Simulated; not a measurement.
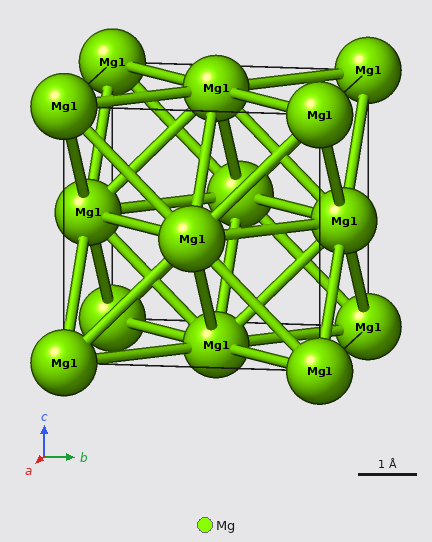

The structure as given in the input (ball-and-stick view of the cell 4 times as large as that of the calculation, set on its symmetry axes, seen slightly off an axis; atoms are numbered from 1 in the order of the input). An atom can appear more than once, as a periodic image. Near neighbours in the periodic cell (some may lie outside the picture): Mg has 12 Mg at 3.21 Å.

Single-point calculation, with input and output: Mg

Mg (Fm-3m, 1 atom in the cell), computed with DFT, PBE, PAW with the program's default frozen-core files, scalar-relativistic, no spin polarisation.

It belongs to a series of runs on one base structure; here: volume scaled by 1.009, to set the pressure. Figures and captions count atoms from 1; the log counts them from 0 in places.

Input file:
```yaml
crystal:
  lattice:
    - [0.0, 2.2680606932, 2.2680606932]
    - [2.2680606932, 0.0, 2.2680606932]
    - [2.2680606932, 2.2680606932, 0.0]
  atoms:
    - { symbol: Mg, position: [0.0, 0.0, 0.0] }
kpoints:
  mp_grid: { grid: [15, 15, 15] }
scf:
  occupations: { method: fermi_dirac, width: 0.08 }
hamiltonian:
  xc: pbe
  pseudopotentials: { kind: paw }
output:
  forces: true
  stress: true
  eigenvalues: true
  write_density: true
  write_potential: true
  elf: true
  volumetric_format: npy
```

Run on 1 thread of Arm Neoverse V2, 112 GiB of memory available, shared host.

Command:
```bash
dft run input.yaml --threads 1 --pin off --max-ram 3584MiB --backend cpu --events-out ev --progress --plain --runs-dir out
```

Log:
```
Engine: dft, aarch64-unknown-linux-gnu
Pseudopotentials: kind: paw
Pseudopotential: Mg, paw, valence charge 10, recommended cutoff 420 eV (normal), Mg.paw
Functional definition: PBE
  parameter kappa = 0.804
  parameter beta = 0.06672455060314922
  exchange = pbe_x(kappa = kappa, mu = beta*pi^2/3)
  correlation = pbe_c(beta = beta)
Crystal: 1 atoms, lattice volume = 23.334 Å³
Basis set: ecut = 420 eV, 459 PW (Γ), exchange–correlation on 48×48×48 points (8 copies of the dense FFT grid, shifted against one another)
Bands: 9, of which v1, the nominal top of the filled ones, is band 5 counted from 1 (4 counted from 0)
Symmetry: 48 space group operations
Space group: Fm-3m (ITA 225), of the structure as read, at distance tolerance 2.9e-5 Å
k-points: 120 of 3375
Non-local potential: Mg, projectors of the file, l = 0: 3, l = 1: 2, l = 2: 1
PAW form: soft (Blöchl's): semilocal exchange-correlation on the pseudo side does not see the compensation charge
PAW one-centre angular grid: Mg, 110 points (default); XC on 64 Gauss nodes
Initial density: superposition of atomic densities (neutral atoms: chi_scale 0, normalization atom), corrected by the library's trained network
Initial wavefunctions: pseudopotential atomic-orbital guess
Functional: x = pbe(κ = 0.804, μ = 0.2195149727645171), c = pbe(β = 0.06672455060314922)
SCF iter   1: F=—  HF=-1923.793852 eV  |F-HF|=—  |Δ(HF+E_count)|=         —  Δρ=4.62e-4  dr2=2.33e-5  ethr=1.77e-3  ⟨swp⟩=5.7  Hψ=7644  notcnv=0
preconditioner: auto → none  [metal: Δε(μ)=0.095 eV  Ē_g=9.794 eV  σ=0.080 eV  W_gap=0.28  n_scr=0 (ndim 8)  ℏωp=10.9 eV  f_vac=0.000  D(μ)=0.49/eV (n_scr^D=0)]
SCF iter   2: F=—  HF=-1923.793980 eV  |F-HF|=—  |Δ(HF+E_count)|=   1.28e-4  Δρ=2.79e-4  dr2=9.09e-6  ethr=2.33e-7  ⟨swp⟩=2.7  Hψ=2736  notcnv=0
SCF iter   3: F=—  HF=-1923.793987 eV  |F-HF|=—  |Δ(HF+E_count)|=   7.36e-6  Δρ=7.56e-5  dr2=7.83e-7  ethr=9.09e-8  ⟨swp⟩=2.9  Hψ=1564  notcnv=0
iter 4 did not close the SCF: its close was put off for the readings that it lacked (scf_convergence_deferred on its scf_iter line)
SCF iter   4: F=-1923.793988 eV  HF=-1923.793988 eV  |F-HF|=7.02e-8  |Δ(HF+E_count)|=   9.14e-7  Δρ=2.18e-5  dr2=3.79e-8  ethr=7.83e-9  ⟨swp⟩=1.9  Hψ=1203  notcnv=0
iter 5 did not close the SCF: its close was put off for the readings that it lacked (scf_convergence_deferred on its scf_iter line)
SCF iter   5: F=-1923.793988 eV  HF=-1923.793988 eV  |F-HF|=3.70e-9  |Δ(HF+E_count)|=   4.32e-8  Δρ=5.25e-6  dr2=2.46e-9  ethr=3.79e-10  ⟨swp⟩=2.0  Hψ=1560  notcnv=0
SCF iter   6: F=-1923.793988 eV  HF=-1923.793988 eV  |F-HF|=8.39e-11  |Δ(HF+E_count)|=   2.28e-9  Δρ=7.41e-7  dr2=5.60e-11  ethr=2.46e-11  ⟨swp⟩=4.8  Hψ=4587  notcnv=0
SCF 1 converged in 6 iterations: F = -1923.793988 eV  dr2 = 5.60e-11
  greatest PAW one-centre occupation: 1.000 electrons in one spin orbital (limit 2), on the Mg atom at site 0 (counted from 0), in its partial waves of l = 0
```

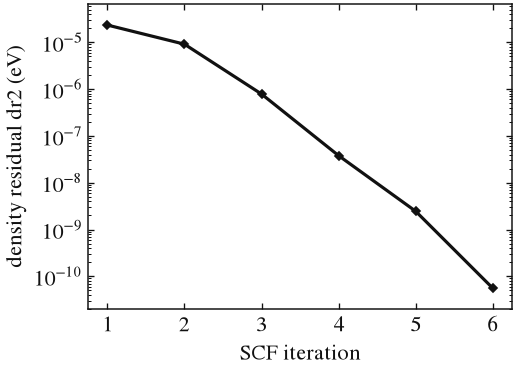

Convergence of the self-consistent field: density residual dr2 against the SCF iteration. The residual falls at every step.

```
SCF converged after 6 iterations
Free energy (F): -1923.793988 eV
Harris-Foulkes:  -1923.793988 eV  (|F-HF|=8.39e-11)
Internal energy: -1923.783796 eV  (E = F + TS)
E sigma→0 (E₀):  -1923.788892 eV
Entropy (-TS):   -0.010192 eV (-10.192 meV/atom)
Fermi energy:    5.481026 eV
--- Per-component energies (eV) ---
  E_band       = -358.876966
  E_kinetic    = 74.735036
  E_local      = -1626.831897  (includes V_loc(G=0)·N_el)
  E_nonlocal   = 95.734487
  E_hartree    = 581.225801
  E_xc         = -28.343906
  E_vxc        = -36.561603  (∫ρ·V_xc dr)
  E_paw        = -292.584820  (= ΣΔE_a)
  E_vpaw       = -28.404346  (= ΣTr[D̂ρ^β])
  E_aug_tail   = -0.000004  (compensation charges beyond the density's cutoff)
  E_ewald      = -727.718494
  E_smearing   = -0.010192  (= −TS)
  E_closure    = -0.000000  (closes the sum)
  Σ components = -1923.793988   (vs F -1923.793988, Δ=0.00e0)
--- Forces (eV/Å), atoms counted from 1 ---
  atom   1  Mg     0.00000000     0.00000000     0.00000000
  max |Σ_I F_I| component: 4.11e-32 eV/Å
--- Stress (GPa, compression-positive) ---
       -0.308339       0.000000       0.000000
       -0.000000      -0.308339      -0.000000
        0.000000       0.000000      -0.308339
  P = ⅓ Tr σ = -0.3083 GPa (-3.083 kbar)
--- Band table (eV; the first three rows and the last of 120) ---
  k-point 0: bands = ["-70.5004", "-37.2390", "-37.2390", "-37.2390", "-1.3444", "17.7480", "17.7480", "17.7480", "19.6172"]
  k-point 1: bands = ["-70.5003", "-37.2403", "-37.2392", "-37.2392", "-1.2463", "16.2279", "17.5147", "17.5147", "19.6515"]
  k-point 2: bands = ["-70.5000", "-37.2440", "-37.2398", "-37.2398", "-0.9527", "14.0563", "17.1054", "17.1054", "19.3626"]
  k-point 119: bands = ["-70.4969", "-37.2596", "-37.2583", "-37.2502", "6.6349", "6.7611", "7.7575", "9.3104", "19.3557"]
```

File rho_z.tsv:
```
# z_ang	rho[e/angstrom^3]
# format = dft-planar-average/11
# lattice	0.000000000	2.268060693	2.268060693
# lattice	2.268060693	0.000000000	2.268060693
# lattice	2.268060693	2.268060693	0.000000000
# sites	1
# site	12	0.000000000	0.000000000	0.000000000
0.000000	1.510938e0
0.133647	1.384703e0
0.267294	1.065331e0
0.400940	6.903797e-1
0.534587	3.875651e-1
0.668234	2.089179e-1
0.801881	1.313594e-1
0.935527	1.052419e-1
1.069174	9.632971e-2
1.202821	9.234437e-2
1.336468	9.053138e-2
1.470114	8.974008e-2
1.603761	8.948299e-2
1.737408	8.974008e-2
1.871055	9.053138e-2
2.004701	9.234437e-2
2.138348	9.632971e-2
2.271995	1.052419e-1
2.405642	1.313594e-1
2.539288	2.089179e-1
2.672935	3.875651e-1
2.806582	6.903797e-1
2.940229	1.065331e0
3.073875	1.384703e0
```

File v_z.tsv:
```
# z_ang	v_es[eV]	v_tot[eV]
# format = dft-planar-average/11
# xc	pbe
# density_cutoff_ev	1680
# datasets	Mg=:simpson_from_first_knot:soft
# lattice	0.000000000	2.268060693	2.268060693
# lattice	2.268060693	0.000000000	2.268060693
# lattice	2.268060693	2.268060693	0.000000000
# sites	1
# site	12	0.000000000	0.000000000	0.000000000
0.000000	-6.301941e0	-1.561069e1
0.133647	-5.865118e0	-1.512163e1
0.267294	-4.630966e0	-1.374426e1
0.400940	-2.818324e0	-1.170445e1
0.534587	-7.483933e-1	-9.324627e0
0.668234	1.238614e0	-6.987950e0
0.801881	2.892548e0	-5.007902e0
0.935527	4.130757e0	-3.527025e0
1.069174	5.022414e0	-2.529991e0
1.202821	5.682108e0	-1.883799e0
1.336468	6.163536e0	-1.434730e0
1.470114	6.456416e0	-1.133609e0
1.603761	6.552890e0	-1.022894e0
1.737408	6.456416e0	-1.133609e0
1.871055	6.163536e0	-1.434730e0
2.004701	5.682108e0	-1.883799e0
2.138348	5.022414e0	-2.529991e0
2.271995	4.130757e0	-3.527025e0
2.405642	2.892548e0	-5.007902e0
2.539288	1.238614e0	-6.987950e0
2.672935	-7.483933e-1	-9.324627e0
2.806582	-2.818324e0	-1.170445e1
2.940229	-4.630966e0	-1.374426e1
3.073875	-5.865118e0	-1.512163e1
```

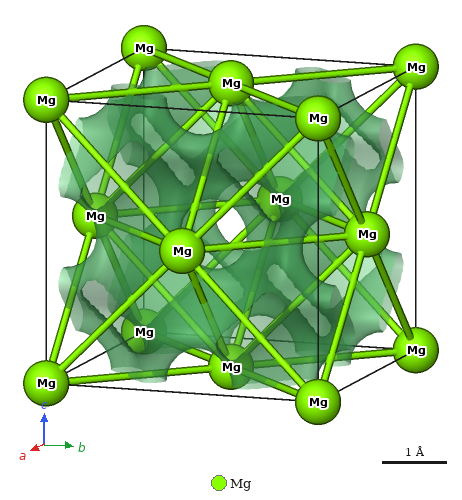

Isosurface of the ELF at 0.5 (green), seen slightly off an axis. Only the valence region is drawn (cores and ρ < 0.01 e/Å³ removed). Sticks mark near contacts. The outline is the cell set on symmetry axes. The ELF exceeds this value in one network that runs through the whole crystal, counted in one cell of 4 atoms. In a PAW calculation such maps are meaningful between the atoms, not at the nuclei.

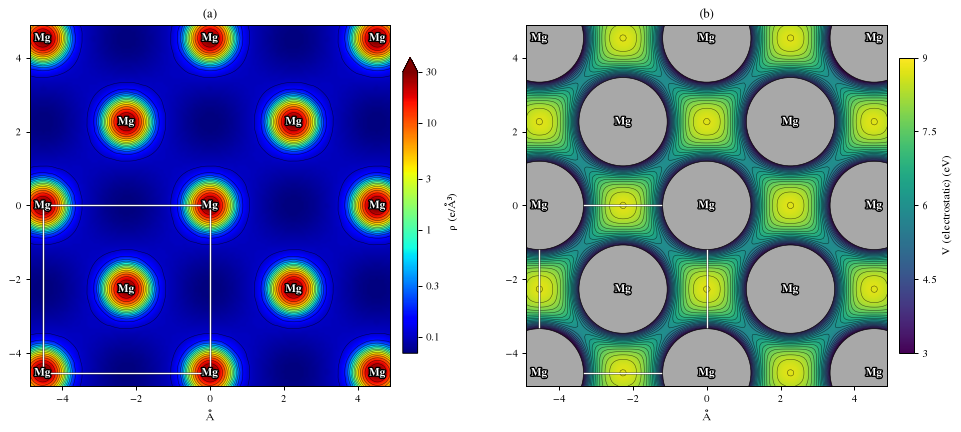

(a) valence pseudo-density; (b) electrostatic potential energy of an electron on the (010) plane of the conventional cell. Grey discs, where drawn, cover atomic cores. Mg–Mg (3.21 Å): ρ is about 0.1 e/Å³ halfway. Away from the nuclei the density in this plane falls to 0.07 e/Å³ at its lowest. Outside the cores the potential energy rises away from the atoms and is highest about 2.3 Å from the nearest atoms; outside the discs it spans about 5 eV, and its zero is arbitrary.

Results in brief:

```tsv
quantity	value
outcome	converged
space group (tolerance 0.01 Å)	Fm-3m (225)
electrons treated	10
free energy	−1923.7940 eV
Fermi energy	5.481 eV
pressure	−0.31 GPa
largest force (length of the vector)	under 0.001 eV/Å
wall time	1.8 s
peak memory	0.27 GiB
```
